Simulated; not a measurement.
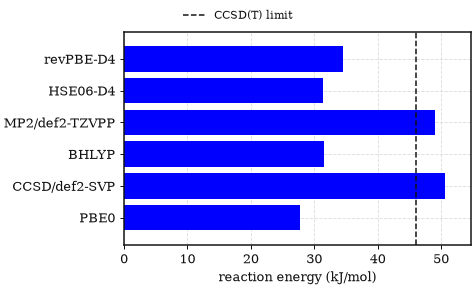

Electronic reaction energy of ZnSiNH₅O ([NH2][Zn][O][SiH3]) + H₂ ([H][H]) → ZnNH₃ ([NH2][ZnH]) + SiH₄O (O[SiH3]) (SMILES in brackets) at several levels (functionals in def2-TZVPP unless a basis is named), isolated molecules at PBE0-D4 triple-zeta geometries, minima by their frequencies, no zero-point or thermal terms. The line is frozen-core CCSD(T) at the basis limit (MP2 extrapolated from triple and quadruple zeta, plus CCSD(T) less MP2 in a smaller set). Choice of cores on heavy atoms: Zn/Cu 3s3p. No dispersion term is added to BHLYP and PBE0. The distance of MP2/def2-TZVPP and CCSD/def2-SVP to the limit includes basis error.

Q: What do zero-point energy and temperature add?

A: Zero-point change 13.2 kJ/mol; at 298.15 K and 1 bar the CCSD(T) limit plus thermal terms gives an enthalpy of reaction of 53.6 and a free energy of 49.6 kJ/mol (harmonic PBE0-D4 modes, ideal gas).

Q: Which level comes closest to the line (CCSD(T) limit), and which misses most?

A: Closest MP2/def2-TZVPP (49.1 kJ/mol), against 46.1 kJ/mol; farthest PBE0 (27.8 kJ/mol).

Caveats: no scalar relativity up to krypton; one conformer of each flexible molecule.
